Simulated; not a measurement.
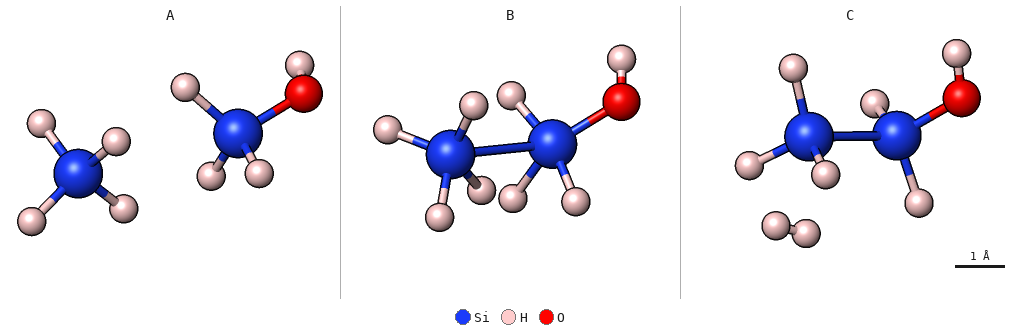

Three geometries of Si2H8O: a saddle point and the two minima that it joins, in shuffled order. Style: ball-and-stick. Shown from a free direction. Sticks join atoms that are closer than about 1.2 times the sum of their covalent radii (a little more with hydrogen).

Stationary points at PBE0-D4/def2-TZVP, single-point energies with CCSD(T)/CBS, PBE-QIDH, wB97X-V, PBE0-D4 (def2-TZVPP where no basis is named). The energies are electronic, without zero-point or thermal terms, and both ends are the minima reached downhill from the saddle, with any fragments still in contact. CCSD(T)/CBS stands for a frozen-core estimate: MP2 correlation extrapolated from def2-TZVPP and def2-QZVPP, CCSD(T) minus MP2 from the smaller set.

Q: Identify the saddle point and describe the reaction.

A: Frame B is the saddle point. Counted by bonded pieces, C holds H₂ + Si₂H₆O and A holds SiH₄ + SiH₄O. From C over the saddle to A, bonds form: H–Si (3.39 → 1.66 → 1.49 Å), H–Si (3.69 → 1.86 → 1.49 Å). Bonds break: Si–Si (2.35 → 2.54 → 3.84 Å), H–H (0.75 → 1.04 → 2.77 Å). The saddle has one imaginary mode, 1089i cm⁻¹. With CCSD(T)/CBS the barrier is 2.34 eV from C and 2.64 eV from A, and A lies 0.31 eV below C.

```
      level  barrier from C (eV)  barrier from A (eV)  A less C (eV)
CCSD(T)/CBS                 2.34                 2.64          −0.31
   PBE-QIDH                 2.23                 2.53          −0.30
    wB97X-V                 2.34                 2.66          −0.32
    PBE0-D4                 2.03                 2.24          −0.22
```

Against CCSD(T)/CBS, wB97X-V comes closest on the barrier from C (+0.00 eV) and PBE0-D4 misses most (−0.31 eV).

Limits of the set-up: the start holds two separate molecules, 2.9 Å apart at their closest, whose relative position is a soft coordinate.

Timing: 12 of the runs behind this (inputs of 11 atoms) took 1.9 to 77 s of wall time each (median 4.3 s), on 4 threads of Arm Neoverse V1. For example: PBE0-D4/def2-TZVPP (3 runs), 1.9 to 2 s each; wB97X-V/def2-TZVPP (3 runs), 4.6 to 6 s each; PBE0-D4/def2-TZVP vibrational analysis (3 runs), 68 to 77 s each. Launch command: `dft run in.yaml --threads 4 --pin off --events-out ev --progress --plain --max-ram 9574MiB`. The times give a sense of scale, and aren't a controlled comparison. The hosts were shared, and the program was a development build.
